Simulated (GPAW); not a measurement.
## one W atom in an Ir chain: current against bias, fitted and tested on a withheld row

System: one W atom in an Ir chain, 14 Ir and 1 W in the cell. Cell as run: a = 9.000, b = 9.000, c = 34.421 Å, angles 90.0, 90.0, 90.0°, 15 atoms. From the study “Segments of W in an Ir chain: a series of junctions”.

Method: GPAW LCAO, PAW setups; Landauer transmission from Green's functions with principal layers (ASE), zero bias; GPAW LCAO, PAW setups; Landauer transmission from Green's functions with principal layers (ASE), zero bias (GPAW 26.7.0). Settings shared by all rows: foreign atoms 1, DZP basis, PBE, grid spacing 0.2 Å, smearing width 0.1 eV, energies (-2, 2, 0.05) eV, broadening 0.0001 eV, 10 k-points along the leads, period 11.5 Å, temperature 300 K. The geometry was built from estimated bond lengths and not relaxed, so the numbers describe this model structure. The run had no spin polarisation, so a magnetic state, which chains and small molecules with open shells often have, wasn't tested. Spin-orbit coupling is left out, which matters for the heavy atoms here. The currents use the zero-bias T(E) throughout, which holds only while the bias is small against the distance to the nearest feature.

Current through one cell, from the zero-bias transmission. not self-consistent under bias; the bias window is split evenly.

Results; the value marked ? is withheld:

```
bias (V)  current (μA)
     0.1          30.5
     0.2          60.7
     0.5         148.7
       1             ?
     1.5         414.0
       2         537.7
```

**Question.** Choose a law, fit it, and give the withheld current (bias = 1 V).

**Law.** With a transmission fixed at zero bias and a window split evenly, the current is odd in the bias: the first term is the conductance and the next ones follow the change of the transmission across the window. In symbols, I = c1 V + c3 V³ + c5 V⁵, with current in μA.

**Fit.** Least squares on 5 rows gives c1 = 301.787, c3 = -15.624 and c5 = 1.8477.

```csv
bias (V),computed,fit,computed − fit
0.1,30.5,30.16,0.34
0.2,60.7,60.23,0.47
0.5,148.7,149.00,-0.30
1.5,414.0,413.98,0.02
2,537.7,537.71,-0.01
```

In this fit the linear term is a conductance of 3.9 G₀ (G₀ = 77.48 μS).

**Prediction.** At bias = 1 V the law predicts 288.01 μA. The computed value is 285.4 μA, 2.61 below the prediction (0.9 % of it). The row lies between fitted rows, so this is an interpolation. The miss is 9 times the rms residual of the fit, 0.29.

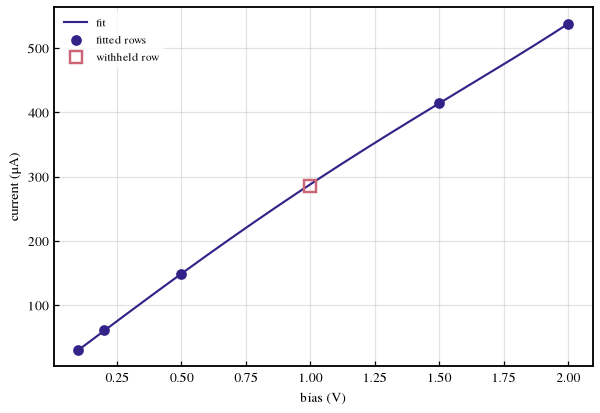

The rows, the fitted law and the withheld row.

Measured cost: 2.9 min on 1 thread of Arm Neoverse V1, shared host (GPAW, transmission, PBE, LCAO, Ir14W, 15 atoms, k-mesh 1×1×3, basis dzp, transverse mesh 1×1).

[Logs are printed without paths, hosts, clocks, repeated set-up lines and the standing remarks that a program may print on its own settings, such as how far it seeks lower states.]

[Hosts, paths, dates, database ids (printed as entryN), source tags and the programs' standing remarks are cut or masked in the printed files.]
